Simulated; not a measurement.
C3H5InO: single-point calculation

- system: C3H5InO, multiplicity 3, SMILES OC=C=[CH][InH2]
- method: UKS revPBE0/def2-SVPD

The geometry comes from this level: PBE0-D4/def2-TZVP.

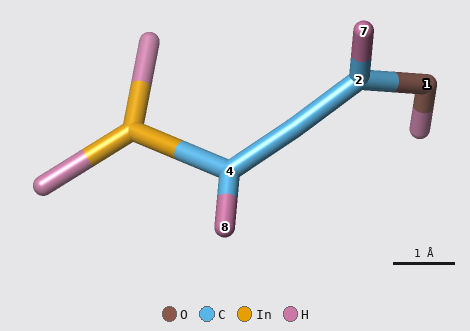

Fig. 1: The structure (stick view, seen at a tilt; atoms are numbered from 1 in the order of the input). Sticks mark near contacts. Bond lengths as drawn: C–C 1.30 to 1.31 Å, C–H 1.08 to 1.09 Å, C–In 2.15 Å, C–O 1.37 Å, H–In 1.72 to 1.73 Å and H–O 0.96 Å.

Input file:
```yaml
crystal:
  periodic: [false, false, false]
  atoms:
    - {symbol: O, position_ang: [-0.883317, -1.398502, -2.183095]}
    - {symbol: C, position_ang: [0.054162, -1.377309, -1.187509]}
    - {symbol: C, position_ang: [-0.064497, -0.788491, -0.025066]}
    - {symbol: C, position_ang: [-0.146290, -0.135261, 1.099700]}
    - {symbol: In, position_ang: [0.581215, 1.883544, 1.207430]}
    - {symbol: H, position_ang: [-1.653379, -0.900942, -1.891334]}
    - {symbol: H, position_ang: [0.945543, -1.932294, -1.454310]}
    - {symbol: H, position_ang: [-0.560141, -0.631870, 1.977389]}
    - {symbol: H, position_ang: [0.558264, 2.717641, 2.717872]}
    - {symbol: H, position_ang: [1.168449, 2.563483, -0.261077]}
basis:
  gaussian: {orbitals: def2-SVPD}
magnetization: {spin_polarized: true, initial_magnetization: 2}
hamiltonian: {xc: {name: revPBE0}}
scf: {lower_state_search: light}
multiplicity: 3
output: {forces: true}
```

Run on 4 threads of Arm Neoverse V2, 23 GiB of memory available, shared host.

Launch command:
```bash
dft run in.yaml --threads 4 --pin off --events-out ev --progress --plain --max-ram 10444MiB
```

Output:
```
Error: YAML parse error: error: line 19 column 1: unknown field `multiplicity`, expected one of crystal, accuracy, basis, kpoints, hamiltonian, magnetization, projection, total_charge, correlation, batch, efield, external_charges, scf, relax, neb, saddle, md, ramp, phonons, dielectric, real_time, elastic, magnetic_configurations, gw, evaluate, workflow, output, checkpoint, execution
  --> <input>:19:1
   |
17 | hamiltonian: {xc: {name: revPBE0}}
18 | scf: {lower_state_search: light}
19 | multiplicity: 3
   | ^ unknown field `multiplicity`, expected one of crystal, accuracy, basis, kpoints, hamiltonian, magnetization, projection, total_charge, correlation, batch, efield, external_charges, scf, relax, neb, saddle, md, ramp, phonons, dielectric, real_time, elastic, magnetic_configurations, gw, evaluate, workflow, output, checkpoint, execution
20 | output: {forces: true}
   |
```

Outcome:

- outcome: refused by the program

Diagnosis:

The input was spoiled on purpose: key. The program refused the input: “YAML parse error: error: line 19 column 1: unknown field `multiplicity`, expected one of crystal, accuracy, basis, kpoints, hamiltonian, magnetization, projection, total_charge, correlation, batch, efield, external_charges, scf, relax, neb, saddle, md, ramp, phonons, dielectric, real_time, elastic, …”

The run behind this (10 atoms in its input) lasted 0.05 s of wall time on 4 threads of Arm Neoverse V2. The machine was shared with other jobs. The program was a development build.
